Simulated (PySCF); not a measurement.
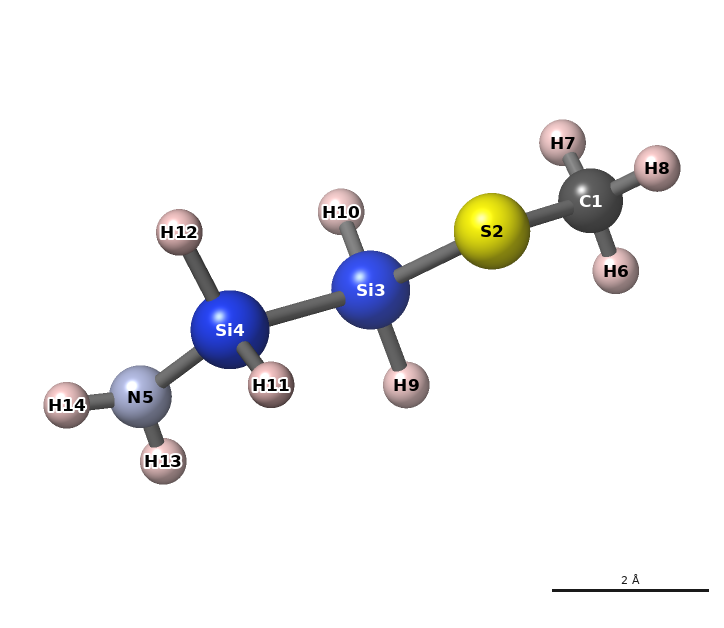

Orthographic view with a scale bar. The computed structure is the end point of a PBE0-D3(BJ)/def2-SVP optimisation. No frequency run is at hand to confirm it as a minimum.

Write Cartesian coordinates in Å in the frame of the picture: x to the right, y up, z towards the viewer, origin at the mean of the atomic positions.

```xyz
14
CH9NSSi2
C    2.93   1.20  -0.40
S    1.66   0.80   0.84
Si   0.09   0.05  -0.42
Si  -1.72  -0.47   0.98
N   -2.88  -1.33   0.01
H    3.25   0.29  -0.94
H    2.57   1.95  -1.12
H    3.79   1.61   0.14
H    0.55  -1.18  -1.15
H   -0.29   1.06  -1.46
H   -1.19  -1.18   2.19
H   -2.37   0.79   1.46
H   -2.58  -2.16  -0.48
H   -3.82  -1.44   0.35
```

Cost: the PBE0-D3(BJ)/def2-SVP geometry optimisation behind this (14 atoms in its input) took 52 s on one thread of Arm Neoverse V1, with a peak memory of 0.52 GiB. The host was shared, so the time is rough.
